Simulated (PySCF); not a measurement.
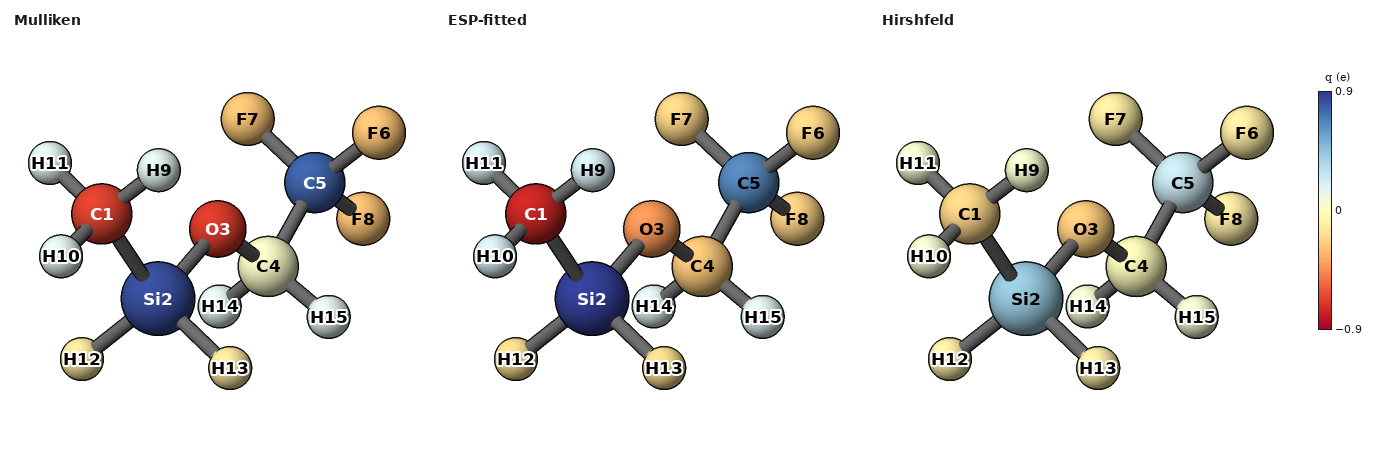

Atomic charges of one calculation by 3 schemes, on one colour scale. The computed structure is the end point of a PBE0-D3(BJ)/def2-SVP optimisation. No frequency run is at hand to confirm it as a minimum. Method: PBE0/pcSseg-1 in acetonitrile (IEF-PCM) (PySCF 2.14.0).

**On which atom do the schemes disagree most?**

On C1 (from −0.75 to −0.21 e).

List the charges (e), one line for each set of equivalent atoms. Atoms whose distances differ by more than 0.02 Å in this geometry are listed apart.

```
atom  Mulliken  ESP-fitted  Hirshfeld
  C1     −0.66       −0.75      −0.21
 Si2      0.82        0.86       0.41
  O3     −0.68       −0.41      −0.24
  C4      0.03       −0.25      −0.02
  C5      0.76        0.65       0.25
  F6     −0.27       −0.21      −0.10
  F7     −0.27       −0.21      −0.10
  F8     −0.28       −0.22      −0.10
  H9      0.16        0.19       0.05
 H10      0.16        0.20       0.06
 H11      0.16        0.19       0.05
 H12     −0.12       −0.18      −0.09
 H13     −0.12       −0.18      −0.09
 H14      0.15        0.17       0.06
 H15      0.15        0.16       0.06
```

Timing: the PBE0/pcSseg-1 NMR shielding run behind this (15 atoms in its input) took 63 s of wall time on one thread of Intel Xeon at 2.5 GHz, with a peak memory of 1 GiB. The host was shared, so the time is rough.
